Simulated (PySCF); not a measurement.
```xyz
14
charge 0, multiplicity 1
B     3.0747   -0.1386    0.4479
N     1.6068   -0.3261    0.0523
C     0.5046   -0.4684   -0.2467
C    -0.8960   -0.6453   -0.6022
C    -1.8235    0.1177    0.3074
C    -2.6726    1.0489   -0.1202
H     3.3129   -1.0099    1.2737
H     3.7177   -0.2782   -0.5843
H     3.1558    0.9923    0.9079
H    -1.1093   -1.7286   -0.5604
H    -1.0270   -0.3342   -1.6513
H    -1.7740   -0.1416    1.3703
H    -2.7384    1.3344   -1.1749
H    -3.3392    1.5627    0.5762
```

Describe the molecule in this file.

Formula C4H8BN. Its SMILES string is `[BH3-][N+]#CCC=C`. It has no ring. Among its groups: alkene, B–H bond. The point group is C1. Coordination: 1 B tetrahedral; 1 N linear; 1 C linear; 1 C tetrahedral; 2 C trigonal planar.

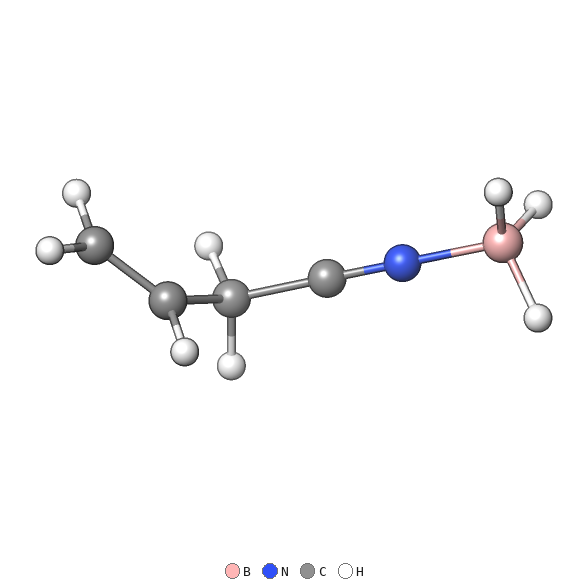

Simulated data, not a measurement (program: PySCF).

Timing: the PBE0/pcSseg-2 NMR shielding run behind this (14 atoms in its input) took 39 s of wall time on one thread of Arm Neoverse V2, with a peak memory of 1.4 GiB. The host was shared, so the time is rough.
